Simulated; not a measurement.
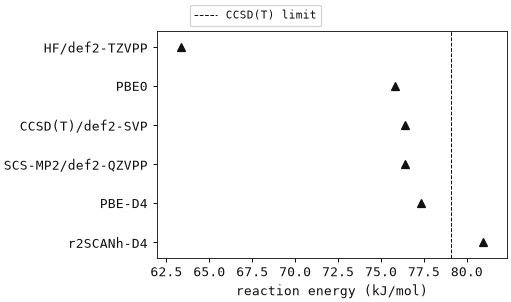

Electronic reaction energy of CH₃BrSi (C[Si]Br) [singlet] + HCl (Cl) → CH₃Cl (CCl) + SiHBr ([SiH]Br) [singlet] (SMILES in brackets) at several levels (functionals in def2-TZVPP unless a basis is named), isolated molecules at PBE0-D4 triple-zeta geometries, minima by their frequencies, no zero-point or thermal terms. The line is frozen-core CCSD(T) at the basis limit (MP2 extrapolated from triple and quadruple zeta, plus CCSD(T) less MP2 in a smaller set). No dispersion term is added to PBE0. The distance of CCSD(T)/def2-SVP and SCS-MP2/def2-QZVPP to the limit includes basis error.

### What do zero-point energy and temperature add?

Zero-point change 4.8 kJ/mol; at 298.15 K and 1 bar the CCSD(T) limit plus thermal terms gives an enthalpy of reaction of 81.2 and a free energy of 81.0 kJ/mol (harmonic PBE0-D4 modes, ideal gas).

### Give the values.

| level | kJ/mol | less CCSD(T) limit |
| --- | --- | --- |
| HF/def2-TZVPP | 63.3 | −15.8 |
| PBE0 | 75.8 | −3.3 |
| CCSD(T)/def2-SVP | 76.4 | −2.7 |
| SCS-MP2/def2-QZVPP | 76.4 | −2.7 |
| PBE-D4 | 77.4 | −1.7 |
| r2SCANh-D4 | 80.9 | 1.8 |
| CCSD(T) limit | 79.1 | 0.0 |

Known limits of this run: no scalar relativity up to krypton; outer-core shells are correlated without core-valence functions, which makes the correlated values less sure.
